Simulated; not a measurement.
# Quasiparticle gap of BAs (honeycomb bilayer)

Wanted: the fundamental gap of BAs (honeycomb bilayer) with a many-body correction, and what it costs.

Calculated with the unnamed code; HSE06, then G0W0 on it, plane waves, PAW.

In doubt: masses and optical values from hybrid runs of this build are listed as unsure (step 3), which bears on the screening that GW takes from such a start.

**1. Set-up**

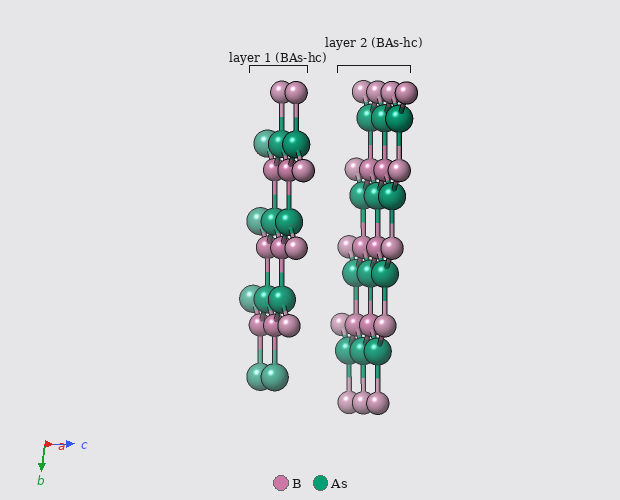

Start, viewed from the side, with the c axis across the page; boron pink, arsenic teal. 2×3×1 cells are drawn. Some periodic images of atoms are drawn too.

The cell holds 4 atoms: 2 B and 2 As. Cell: a = 3.372 Å, b = 3.372 Å, c = 30.500 Å, α = 90.0°, β = 90.0°, γ = 120.0°. Regions: layer 1 (BAs-hc), 2 atoms (1 B and 1 As); layer 2 (BAs-hc), 2 atoms (1 B and 1 As). Vacuum lies along c.

The structure was relaxed with PBE-D3(BJ). The runs that relaxed it are not among those shown. The Coulomb interaction is cut off across the vacuum.

**2. HSE06 levels on the mesh and at the corners of the zone**

HSE06 mixes in a quarter of exact exchange at short range. Exchange couples all pairs of k points, which makes a full band path dear, so levels are read on the mesh and at chosen points.

This step: DFT, HSE06, plane waves, PAW; PAW set soft_1.

input.yaml reads:

```yaml
crystal:
  lattice:
    - [3.3724150749, 0.0, 0.0]
    - [-1.6862075375, 2.920597127, 0.0]
    - [0.0, 0.0, 30.5]
  atoms:
    - { symbol: B, position: [0.3333333333, 0.6666666667, 0.4401952518] }
    - { symbol: As, position: [0.6666666667, 0.3333333333, 0.4402614248] }
    - { symbol: B, position: [0.3333333333, 0.6666666667, 0.5598047482] }
    - { symbol: As, position: [0.0, 0.0, 0.5597385752] }
  periodic: [true, true, false]
kpoints:
  mp_grid: { grid: [6, 6, 1] }
  band_path:
    path: [[0.0, 0.0, 0.0], [0.5, 0.0, 0.0], [0.3333333333, 0.3333333333, 0.0]]
    npoints: 1
hamiltonian:
  xc: hse06
  pseudopotentials: { kind: paw, paw: { folder: soft_1 } }
scf:
  occupations: { method: fixed }
  n_extra_bands: 5
output:
  eigenvalues: true
```

Command:

```sh
$ dft run input.yaml --threads 4 --pin off --max-ram 17510MiB --backend cpu --events-out ev --progress --plain --runs-dir out
```

Numbers of over 12 decimals in the logs are rounded to 6 here.

What it wrote:

```text
scf.n_extra_bands = 5 over 18 filled bands (N_el = 36.0): the run solves 23 bands
Engine: dft, aarch64-unknown-linux-gnu
Pseudopotentials: kind: paw
Pseudopotential: B, paw, valence charge 3, recommended cutoff 420 eV (normal), soft_1/B.paw
Pseudopotential: As, paw, valence charge 15, recommended cutoff 420 eV (normal), soft_1/As.paw
Functional definition: HSE06
  parameter a = 0.25
  parameter omega = 0.11/bohr
  exchange = pbe_x - a*pbe_x_sr(omega) + a*exact_x_sr(omega)
  correlation = pbe_c
davidson cushion auto → on  (no smearing: the cushion is to keep the highest requested band from converging to the state above it; pin scf.eigensolver.cushion to override)
Crystal: 4 atoms, lattice volume = 300.409 Å³
Basis set: ecut = 420 eV, 5897 PW (Γ)
Bands: 23, of which v1, the nominal top of the filled ones, is band 18 counted from 1 (17 counted from 0)
Symmetry: 12 space group operations
Space group: P-3m1 (ITA 164), of the structure as read, at distance tolerance 6.7e-5 Å
k-points: 7 of 36
Non-local potential: B, projectors of the file, l = 0: 2, l = 1: 2, l = 2: 1
Non-local potential: As, projectors of the file, l = 0: 2, l = 1: 2, l = 2: 3, l = 3: 1
PAW form: soft (Blöchl's): semilocal exchange-correlation on the pseudo side does not see the compensation charge
PAW frozen core: B, regenerated for the run's functional, and the local potential with it (the file was generated under x = pbe(κ = 0.804, μ = 0.219515), c = pbe(β = 0.066725))
PAW frozen core: As, regenerated for the run's functional, and the local potential with it (the file was generated under x = pbe(κ = 0.804, μ = 0.219515), c = pbe(β = 0.066725))
PAW one-centre angular grid: B, 110 points (default); XC on 64 Gauss nodes
PAW one-centre angular grid: As, 590 points (default); XC on 64 Gauss nodes
Initial density: superposition of atomic densities (neutral atoms: chi_scale 0, normalization atom)
Initial wavefunctions: pseudopotential atomic-orbital guess
Functional: x = pbe(κ = 0.804, μ = 0.219515), c = pbe(β = 0.066725), warm-up for x = pbe(κ = 0.804, μ = 0.219515) + 0.25 (exact − pbe) at short range (hse, ω = 0.207870 Å⁻¹), c = pbe(β = 0.066725); HSE06 as pw.x's `hse` composes it (authors' and Libxc's form: `xc: wpbeh`)
iter 1 solved again at ethr=1.18e-2 eV; its pass at ethr=1.00e-1 eV (dr2=4.24e0 eV) is discarded
SCF iter   1: F=—  HF=-10023.880577 eV  |F-HF|=—  |Δ(HF+E_count)|=         —  Δρ=3.25e-2  dr2=4.34e0  ethr=1.18e-2  ⟨swp⟩=4.6  Hψ=936  notcnv=0
preconditioner: auto → none  [insulator: Δε(μ)=0.001 eV  Ē_g=10.398 eV  n_scr=18 (ndim 8)  ℏωp=8.6 eV  f_vac=0.729]
SCF iter   2: F=—  HF=-10022.801292 eV  |F-HF|=—  |Δ(HF+E_count)|=    1.08e0  Δρ=1.49e-2  dr2=7.18e-1  ethr=1.18e-2  ⟨swp⟩=5.1  Hψ=441  notcnv=0  defer=3
SCF iter   3: F=—  HF=-10022.633136 eV  |F-HF|=—  |Δ(HF+E_count)|=   1.68e-1  Δρ=6.26e-3  dr2=7.35e-2  ethr=1.99e-3  ⟨swp⟩=4.0  Hψ=414  notcnv=0  defer=2
iter 4 solved again at ethr=1.90e-5 eV; its pass at ethr=2.04e-4 eV (dr2=6.82e-3 eV) is discarded
SCF iter   4: F=—  HF=-10022.630911 eV  |F-HF|=—  |Δ(HF+E_count)|=   2.23e-3  Δρ=1.19e-3  dr2=7.10e-3  ethr=1.90e-5  ⟨swp⟩=5.7  Hψ=854  notcnv=0  defer=3
SCF iter   5: F=—  HF=-10022.630508 eV  |F-HF|=—  |Δ(HF+E_count)|=   4.03e-4  Δρ=5.36e-4  dr2=3.90e-3  ethr=1.90e-5  ⟨swp⟩=4.6  Hψ=470  notcnv=0  defer=1
SCF iter   6: F=—  HF=-10022.629625 eV  |F-HF|=—  |Δ(HF+E_count)|=   8.83e-4  Δρ=1.94e-4  dr2=7.29e-5  ethr=1.08e-5  ⟨swp⟩=3.7  Hψ=424  notcnv=0  defer=1
SCF iter   7: F=—  HF=-10022.629654 eV  |F-HF|=—  |Δ(HF+E_count)|=   2.91e-5  Δρ=5.16e-5  dr2=7.99e-6  ethr=2.03e-7  ⟨swp⟩=5.1  Hψ=577  notcnv=0  defer=2
SCF iter   8: F=-10022.629654 eV  HF=-10022.629654 eV  |F-HF|=8.22e-8  |Δ(HF+E_count)|=   1.07e-7  Δρ=1.22e-5  dr2=2.77e-7  ethr=2.22e-8  ⟨swp⟩=3.6  Hψ=429  notcnv=0  defer=2
SCF 1 stopped early in 8 iterations: F = -10022.629654 eV  dr2 = 2.77e-7
  greatest PAW one-centre occupation: 0.999 electrons in one spin orbital (limit 2), on the As atom at site 3 (counted from 0), in its partial waves of l = 2
Initial density: handed on by an earlier stage of this run
Initial wavefunctions: those handed on with the density
Functional: x = pbe(κ = 0.804, μ = 0.219515) + 0.25 (exact − pbe) at short range (hse, ω = 0.207870 Å⁻¹), c = pbe(β = 0.066725); HSE06 as pw.x's `hse` composes it (authors' and Libxc's form: `xc: wpbeh`)
Exchange kernel: α = 0.2500, screened, ω = 0.2079 Å⁻¹, Wigner–Seitz truncation, v(0) = 1045.5928 eV·Å³, q-mesh 6×6×1, nearest image of the exchange supercell L = 20.23 Å, pair-density grid 18×18×135, without the augmentation charges, whose exchange is taken in its separable form by FFT convolution over the k-point mesh (sized by the pseudopotential files, 20×20×216 at the most), smooth part of the exact exchange by density-matrix convolution
Frozen-core exchange: fock
[...]
preconditioner: auto → none  [insulator: Δε(μ)=0.668 eV  Ē_g=11.502 eV  n_scr=18 (ndim 8)  ℏωp=8.6 eV  f_vac=0.739]
SCF iter   2: F=—  HF=-10025.184440 eV  |F-HF|=—  |Δ(HF+E_count)|=   1.97e-2  Δρ=1.24e-3  dr2=5.49e-3  ethr=7.69e-9  ⟨swp⟩=8.9  Hψ=976  notcnv=0  defer=9
SCF iter   3: F=—  HF=-10025.184130 eV  |F-HF|=—  |Δ(HF+E_count)|=   3.10e-4  Δρ=4.28e-4  dr2=3.44e-3  ethr=7.69e-9  ⟨swp⟩=9.9  Hψ=967  notcnv=0  defer=4
SCF iter   4: F=—  HF=-10025.193097 eV  |F-HF|=—  |Δ(HF+E_count)|=   8.97e-3  Δρ=4.60e-4  dr2=6.42e-4  ethr=7.69e-9  ⟨swp⟩=8.4  Hψ=943  notcnv=0  defer=13
SCF iter   5: F=—  HF=-10025.192874 eV  |F-HF|=—  |Δ(HF+E_count)|=   2.23e-4  Δρ=9.72e-5  dr2=6.41e-5  ethr=7.69e-9  ⟨swp⟩=6.0  Hψ=736  notcnv=0
SCF iter   6: F=—  HF=-10025.193146 eV  |F-HF|=—  |Δ(HF+E_count)|=   2.73e-4  Δρ=6.90e-5  dr2=4.01e-5  ethr=7.69e-9  ⟨swp⟩=6.1  Hψ=698  notcnv=0  defer=7
SCF iter   7: F=-10025.193136 eV  HF=-10025.193136 eV  |F-HF|=2.07e-7  |Δ(HF+E_count)|=   1.01e-5  Δρ=1.17e-5  dr2=2.90e-6  ethr=7.69e-9  ⟨swp⟩=5.4  Hψ=573  notcnv=0
SCF 2 stopped early in 7 iterations: F = -10025.193136 eV  dr2 = 2.90e-6
hybrid outer 1: dexx = +1.164e-2 eV, tail = 7.00e-5 eV
Exchange kernel: α = 0.2500, screened, ω = 0.2079 Å⁻¹, Wigner–Seitz truncation, v(0) = 1045.5928 eV·Å³, q-mesh 6×6×1, nearest image of the exchange supercell L = 20.23 Å, pair-density grid 18×18×135, without the augmentation charges, whose exchange is taken in its separable form by FFT convolution over the k-point mesh (sized by the pseudopotential files, 20×20×216 at the most), smooth part of the exact exchange by density-matrix convolution
Frozen-core exchange: fock
SCF iter   1: F=—  HF=-10025.193615 eV  |F-HF|=—  |Δ(HF+E_count)|=         —  Δρ=2.70e-5  dr2=1.29e-6  ethr=9.72e-7  ⟨swp⟩=4.0  Hψ=385  notcnv=0
preconditioner: auto → none  [insulator: Δε(μ)=0.634 eV  Ē_g=11.519 eV  n_scr=18 (ndim 8)  ℏωp=8.6 eV  f_vac=0.739]
SCF iter   2: F=—  HF=-10025.193616 eV  |F-HF|=—  |Δ(HF+E_count)|=   1.76e-6  Δρ=1.22e-5  dr2=4.35e-7  ethr=3.06e-9  ⟨swp⟩=5.0  Hψ=671  notcnv=0
SCF iter   3: F=—  HF=-10025.193616 eV  |F-HF|=—  |Δ(HF+E_count)|=   6.68e-8  Δρ=3.98e-6  dr2=2.11e-7  ethr=6.82e-10  ⟨swp⟩=4.1  Hψ=534  notcnv=0
SCF iter   4: F=-10025.193617 eV  HF=-10025.193617 eV  |F-HF|=4.26e-8  |Δ(HF+E_count)|=   1.05e-6  Δρ=4.64e-6  dr2=7.97e-8  ethr=8.72e-11  ⟨swp⟩=5.9  Hψ=646  notcnv=0  defer=10
SCF 3 converged in 4 iterations: F = -10025.193617 eV  dr2 = 7.97e-8
hybrid outer 2: dexx = +1.474e-6 eV, tail = 2.02e-7 eV, Δε = 3.07e-3 eV (about 2.70e-4 eV left of the loop's levels)
NSCF: frozen V_eff on 3 k-points
hybrid SCF converged: 2 outer / 11 inner (+8 warm-up), last move |dexx| = 1.47e-6 eV, tail = 2.02e-7 eV
Stability not checked: this state was not tested for a lower state beside it, because the functional holds exact exchange (a hybrid, or Hartree-Fock), whose exchange loop this test does not read (fock_operator; see scf.lower_state_search)
Free energy (F): -10025.193618 eV
Frozen-core exchange: fock
Harris-Foulkes:  -10025.193618 eV  (|F-HF|=4.26e-8)
Internal energy: -10025.193618 eV  (E = F + TS)
E sigma→0 (E₀):  -10025.193618 eV
Fermi energy:    -5.311426 eV
--- Per-component energies (eV) ---
  E_band       = -1080.139702
  E_kinetic    = 287.228271
  E_local      = -69724.902579  (includes V_loc(G=0)·N_el)
  E_nonlocal   = -771.658174
  E_hartree    = 34837.024864
  E_xc         = -165.719305
  E_vxc        = -178.435534  (∫ρ·V_xc dr)
  E_exx        = -132.651645  (= α·E_x^exact, valence–valence)
  E_paw        = -4088.790186  (= ΣΔE_a)
  E_vpaw       = -101.117186  (= ΣTr[D̂ρ^β])
  E_aug_tail   = 0.000000  (compensation charges beyond the density's cutoff)
  E_ewald      = 29735.820722
  E_core_change = -1.545586  (= ΣΔE_core)
  E_smearing   = -0.000000  (= −TS)
  E_closure    = 0.000000  (closes the sum)
  Σ components = -10025.193618   (vs F -10025.193618, Δ=7.28e-12)
--- Band table (eV; the first three rows and the last of 7) ---
  k-point 0: bands = [... 14 lower, -7.1651, -7.1651, -7.1204, -7.1204, -1.0511, -0.5062, -0.4898, -0.3239, ... 1 higher]
  k-point 1: bands = [... 14 lower, -9.2483, -8.5022, -7.9407, -7.8496, -0.9023, -0.6381, -0.5451, 0.0142, ... 1 higher]
  k-point 2: bands = [... 14 lower, -9.0310, -8.9169, -8.5001, -7.1626, -1.8823, -1.7802, -1.4596, -0.7617, ... 1 higher]
  k-point 6: bands = [... 14 lower, -12.0219, -12.0219, -5.3114, -5.3114, -4.6766, -3.4634, 1.6116, 1.6116, ... 1 higher]
  the weakly bound empty levels are not read free of the cell's end (exact_exchange)
```

It took 55 s on 4 threads of Arm Neoverse V1, shared host; peak memory 3.8 GiB.

This step gave:

| Property | Result |
| --- | --- |
| gap | 0.6348 eV |
| valence top at | K |
| conduction bottom at | K |
| least direct gap | 0.6348 eV |
| cell height | 30.50 Å |
| thickness between outer atoms | 3.648 Å |
| ionisation potential (top face) | 5.311 eV |
| electron affinity (top face) | 4.677 eV |
| exact-exchange fraction | 0.25 |

The gap is direct, at (0.333, 0.333, 0.000).

**3. One-shot GW**

Now the one-shot GW correction: screening in the RPA, then the self-energy of the levels asked for. This step takes PAW set soft_1 files.

This step: G0W0 on HSE06, plane waves, PAW; PAW set soft_1.

input.yaml, the sections that differ from step 2:

```yaml
kpoints:
  mp_grid: { grid: [6, 6, 1] }
scf:
  occupations: { method: fixed }
gw:
  n_empty_bands: 205
  ecut_chi: 45
  qp_bands: [v2, c2]
  qp_kpoints: band_edges
  screening: { model: contour_deformation }
# crystal, hamiltonian: as in step 2
# output: removed
```

What it wrote:

```text
[...]
Crystal: 4 atoms, lattice volume = 300.409 Å³
Basis set: ecut = 420 eV, 5897 PW (Γ)
Bands: 22, of which v1, the nominal top of the filled ones, is band 18 counted from 1 (17 counted from 0)
Symmetry: 12 space group operations
[...]
k-points: 7 of 36
[...]
SCF iter   8: F=-10022.629654 eV  HF=-10022.629654 eV  |F-HF|=3.23e-8  |Δ(HF+E_count)|=   6.92e-7  Δρ=9.62e-6  dr2=1.67e-7  ethr=2.76e-8  ⟨swp⟩=3.6  Hψ=430  notcnv=0
SCF 1 stopped early in 8 iterations: F = -10022.629654 eV  dr2 = 1.67e-7
[...]
Frozen-core exchange: fock
SCF iter   1: F=—  HF=-10025.203973 eV  |F-HF|=—  |Δ(HF+E_count)|=         —  Δρ=3.08e-3  dr2=2.74e-2  ethr=4.63e-9  ⟨swp⟩=16.4  Hψ=1406  notcnv=1
[...]
SCF iter   7: F=-10025.193136 eV  HF=-10025.193137 eV  |F-HF|=4.60e-7  |Δ(HF+E_count)|=   1.14e-5  Δρ=1.46e-5  dr2=3.21e-6  ethr=4.63e-9  ⟨swp⟩=5.7  Hψ=592  notcnv=0
SCF 2 stopped early in 7 iterations: F = -10025.193136 eV  dr2 = 3.21e-6
hybrid outer 1: dexx = +1.179e-2 eV, tail = 7.13e-5 eV
[...]
Frozen-core exchange: fock
SCF iter   1: F=—  HF=-10025.193614 eV  |F-HF|=—  |Δ(HF+E_count)|=         —  Δρ=2.68e-5  dr2=1.27e-6  ethr=9.90e-7  ⟨swp⟩=3.7  Hψ=368  notcnv=0
[...]
SCF iter   4: F=-10025.193617 eV  HF=-10025.193617 eV  |F-HF|=3.67e-8  |Δ(HF+E_count)|=   1.09e-6  Δρ=4.82e-6  dr2=8.01e-8  ethr=5.15e-11  ⟨swp⟩=5.9  Hψ=676  notcnv=0  defer=9
SCF 3 converged in 4 iterations: F = -10025.193617 eV  dr2 = 8.01e-8
[...]
NSCF: frozen V_eff on 7 k-points
Exchange-term sweep: 0 of 7 (spin, k) points
Exchange-term sweep: 1 of 7 (spin, k) points
Exchange-term sweep: 2 of 7 (spin, k) points
Exchange-term sweep: 3 of 7 (spin, k) points
Exchange-term sweep: 4 of 7 (spin, k) points
Exchange-term sweep: 5 of 7 (spin, k) points
Exchange-term sweep: 6 of 7 (spin, k) points
Exchange-term sweep: 7 of 7 (spin, k) points
G₀W₀ screening: q 1/7
[... further progress lines ...]
[...]
Free energy (F): -10025.193618 eV
Frozen-core exchange: fock
[...]
Internal energy: -10025.193618 eV  (E = F + TS)
E sigma→0 (E₀):  -10025.193618 eV
Fermi energy:    -5.311407 eV
[...]
--- Band table (eV; the first three rows and the last of 7) ---
  k-point 0: bands = [... 14 lower, -7.1650, -7.1650, -7.1203, -7.1203, -1.0510, -0.5062]
  k-point 1: bands = [... 14 lower, -9.2483, -8.5022, -7.9407, -7.8496, -0.9022, -0.6381]
  k-point 2: bands = [... 14 lower, -9.0309, -8.9169, -8.5001, -7.1626, -1.8823, -1.7802]
  k-point 6: bands = [... 14 lower, -12.0219, -12.0219, -5.3114, -5.3114, -4.6766, -3.4634]
  the weakly bound empty levels are not read free of the cell's end (exact_exchange)
  guard bands above this table: 2 of the run's 22 bands. The solve was not asked for them (output.publish_guard_bands: true or output.eigenvalues: true publishes all)
--- G₀W₀: contour deformation, 7 samples at zero and on the imaginary axis and 2 off it, 36 q-points, 205 empty bands' worth ---
  eigenvalues of the whole cell's RPA ε∞ on this k-mesh (on a slab, of 1 + 4πα/V) = 1.1716, 20.2857, 20.2857; static W/v taken at q = 0 is 0.232926
  gw.qp_kpoints: band_edges: 5 of 7 stored k-points solved, in 1 pass; an edge of the gap read off the rows below is read off those points alone
    valence top: of the k-points left out ik 2 came nearest to being solved in a further pass, in band 18 (counted from 1, as in the quasiparticle table): it holds the edge there only if its correction is more favourable than any solved in that band by at least 1.612 eV; those differ by 0.239 eV
    conduction bottom: of the k-points left out ik 2 came nearest to being solved in a further pass, in band 19 (counted from 1, as in the quasiparticle table): it holds the edge there only if its correction is more favourable than any solved in that band by at least 2.426 eV; those differ by 0.503 eV
  `?` marks the rows in doubt; gw_qp.tsv's column doubts and the gw_qp event give each row's grounds
    ik  band        ε_KS         Σx   Σc(E_QP)       V_xc       Z   E_QP_lin       E_QP  E_QP is
     0    17     -7.1203   -17.7597     2.2604   -15.9075  0.6458    -6.7298    -6.7121  root
     0    18     -7.1203   -17.7597     2.2604   -15.9075  0.6458    -6.7298    -6.7121  root
     0    19     -1.0510    -2.2376    -2.5435    -4.5919  0.7186    -1.2367    -1.2403  root
     0    20     -0.5062    -3.3652    -2.5248    -5.8484  0.6773    -0.5476    -0.5478  root
     1    17     -7.9407   -17.5803     2.4276   -15.5471  0.6322    -7.5642    -7.5464  root
     1    18     -7.8496   -17.6472     2.4073   -15.6404  0.6368    -7.4672    -7.4491  root
     1    19     -0.9022    -8.3399    -4.1606   -12.8140  0.6452    -0.5727    -0.5888  root
     1    20     -0.6381    -8.6833    -4.2893   -13.2966  0.6269    -0.2868    -0.3141  root
     3    17     -6.6464   -13.1494     1.3481   -11.9714  0.6291    -6.4801    -6.4762  root
     3    18     -6.4486   -13.7912     1.4984   -12.4654  0.6393    -6.2795    -6.2761  root
     3    19     -3.3112    -6.9008    -3.4375   -10.4701  0.6488    -3.1772    -3.1794  root
     3    20     -3.1473    -7.9921    -3.1816   -11.3402  0.6479    -2.9768    -2.9809  root
     5    17     -7.1019   -13.2164     1.6007   -11.8091  0.8465    -6.8130    -6.9084  root ?
     5    18     -6.1013   -13.6736     1.2607   -12.5947  0.6462    -5.9230    -5.9195  root
     5    19     -3.1570    -7.4685    -3.3345   -10.9627  0.6486    -2.9940    -2.9974  root
     5    20     -2.4862    -7.6742    -3.6300   -11.4486  0.5953    -2.3351    -2.3418  root ?
     6    17     -5.3114   -13.6778     0.9615   -12.8855  0.6523    -5.1455    -5.1422  root
     6    18     -5.3114   -13.6778     0.9615   -12.8855  0.6523    -5.1455    -5.1422  root
     6    19     -4.6766    -7.4817    -2.8457   -10.5060  0.6562    -4.4940    -4.4981  root
     6    20     -3.4634    -7.4315    -3.3416   -11.0246  1.0498    -2.9208    -3.2119  root ?
```

Wall time 3.6 min (4 threads); peak memory 6.3 GiB; 13 min of CPU time.

Numbers from this step:

```
bands summed                                 : 223
plane waves in the screening matrix          : 195
q-points in the mesh                         : 36
G0W0 gap on the mesh                         : 0.6441 eV
k of the valence top                         : 0.3333, 0.3333, 0
k of the conduction bottom                   : 0.3333, 0.3333, 0
starting gap on the mesh                     : 0.6348 eV
Z at the valence top                         : 0.6523
Z at the conduction bottom                   : 0.6562
least direct G0W0 gap on the computed points : 0.6441 eV
```

The gap on the mesh goes from 0.63 eV to 0.64 eV, a correction of +0.01 eV. Between the two edge states, bare exchange in place of the xc potential would open the gap by 3.82 eV, and correlation takes back 3.81 eV.

Limits: finite bands, cutoff and mesh; coarse mesh for a sheet; no spin-orbit coupling. v1 is the top filled band, c1 the lowest empty one. Levels before and after the correction, in eV, zero at the valence-band top of each column:

|  | conduction bottom | valence top |
| --- | --- | --- |
| HSE06 | 0.63 | 0.00 |
| G0W0 | 0.64 | 0.00 |

|  | level | occupation | energy (eV) |
| --- | --- | --- | --- |
| HSE06 | (0.333 0.333 0) v2-v1 | 2 | 0.000 |
| HSE06 | (0.333 0.333 0) c1 | 0 | 0.635 |
| HSE06 | (0.333 0.333 0) c2 | 0 | 1.848 |
| G0W0 | (0.333 0.333 0) v2-v1 | 2 | 0.000 |
| G0W0 | (0.333 0.333 0) c1 | 0 | 0.644 |
| G0W0 | (0.333 0.333 0) c2 | 0 | 1.930 |

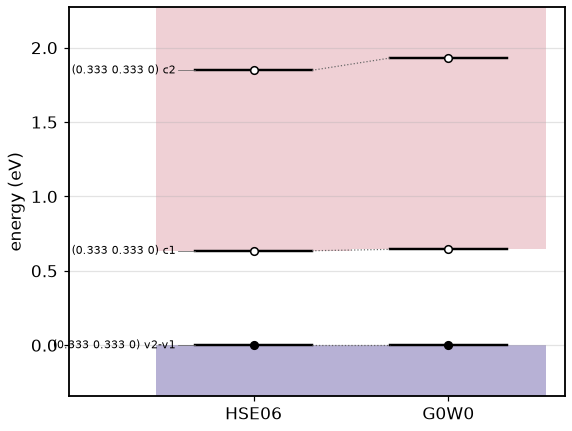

Levels before and after the correction. Shaded: valence and conduction bands. Filled marks are occupied levels, open marks empty ones.

The parts of the quasiparticle energy at the two band edges (eV; QP = start + Σx + Σc − Vxc):

| run | edge | start | Σx | Σc | Vxc | Z | QP |
| --- | --- | --- | --- | --- | --- | --- | --- |
| G0W0 | valence top | -5.31 | -13.68 | 0.96 | -12.89 | 0.65 | -5.14 |
| G0W0 | conduction bottom | -4.68 | -7.48 | -2.85 | -10.51 | 0.66 | -4.50 |

For a hybrid start, Vxc holds its share of exact exchange.

**4. Results**

- HSE06 gap: 0.63 eV, direct
- G0W0 gap on the mesh: 0.64 eV, from k = (0.333, 0.333, 0.000) to k = (0.333, 0.333, 0.000)
- GW settings: 6×6×1 mesh, 205 empty bands, screening to 45 eV, PAW set soft_1 files
- known limits: not at the basis limit; coarse mesh for a sheet; no spin-orbit coupling

What this shows: The correction moves the gap on the mesh from 0.63 eV to 0.64 eV (+0.01 eV): the valence edge shifts by +0.17 eV and the conduction edge by +0.18 eV on the run's own scale; in a sheet such absolute shifts are far from their band limit. Z is 0.65 and 0.66 at the edges. The GW step took 3.6 min, about 4.0 times the 55 s of the HSE06 step. Bands and cutoff are finite, so the gap is not at the basis limit. The miss can reach some tenths of an eV and take either sign; the mesh is an error of its own. The mesh in the plane is coarse for a sheet; gap and any exciton binding can still move on denser ones. The many-body steps are scalar-relativistic: spin-orbit coupling is not in them.

[Paths, hosts, dates, memory and timing lines, banners, echoed tables and standing remarks are left out of the program output.]

[Logs are printed without paths, hosts, clocks, repeated set-up lines and the standing remarks that a program may print on its own settings, such as how far it seeks lower states.]

[Runs of the session that timed out or met a known fault of the program may be left out.]

[Cells called generated may have been cut or substituted from an entry of the Crystallography Open Database or the Materials Project.]

[Hosts, paths, dates, database ids (printed as entryN), source tags and the programs' standing remarks are cut or masked in the printed files.]
